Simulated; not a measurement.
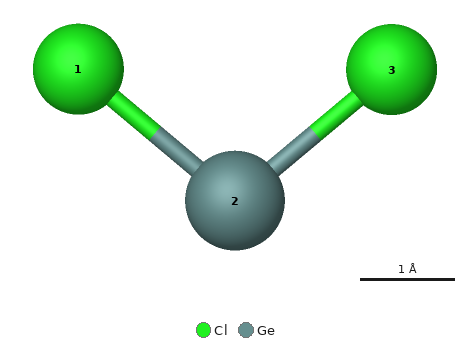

*The structure (ball-and-stick view, seen on its broad side; atoms are numbered from 1 in the order of the input). Sticks mark near contacts.*

Bond lengths as drawn: Cl–Ge 2.18 Å.

# Run report: GeCl2, energy and gradient calculation

- system: GeCl2
- method: CCSDTQ/ANO-RCC-MB, RHF

The geometry comes from this level: PBE0-D4/def2-TZVP.

The input:
```yaml
crystal:
  periodic: [false, false, false]
  atoms:
    - {symbol: Cl, position_ang: [-0.065420, -1.681680, 0.422740]}
    - {symbol: Ge, position_ang: [-0.421210, 0.067170, -0.832020]}
    - {symbol: Cl, position_ang: [0.486630, 1.614500, 0.409270]}
basis:
  gaussian:
    orbitals: ANO-RCC-MB.json
hamiltonian:
  pseudopotentials: {relativity: none}
correlation:
  method: ccsdtq
  electrons: all
accuracy: high
output: {forces: true}
gw: {}
```

Command:
```bash
dft run in.yaml --threads 1 --pin off --max-ram 3480MiB --events-out events.jsonl --progress --plain --runs-dir runs
```

Log:
```
Error: YAML parse error: error: line 17 column 5: missing field `n_empty_bands`
  --> <input>:17:5
   |
15 | accuracy: high
16 | output: {forces: true}
17 | gw: {}
   |     ^ missing field `n_empty_bands`
```

What the run reported:

```json
{"quantity": "outcome", "value": "refused by the program"}
{"quantity": "hardware", "value": "1 thread of Intel Xeon (Sapphire Rapids), 16 GiB of memory available, shared host"}
```

What went wrong:

Some settings of this run were drawn to be unusual or wrong (extra_key set to gw (from none)). The program refused the input: “YAML parse error: error: line 17 column 5: missing field `n_empty_bands` --> <input>:17:5 | 15 | accuracy: high 16 | output: {forces: true} 17 | gw: {} | ^ missing field `n_empty_bands`”

The run behind this (3 atoms in its input) lasted 0.02 s of wall time on one thread of Intel Xeon Platinum 8488C (Sapphire Rapids). The machine was shared with other jobs. The program was a development build.
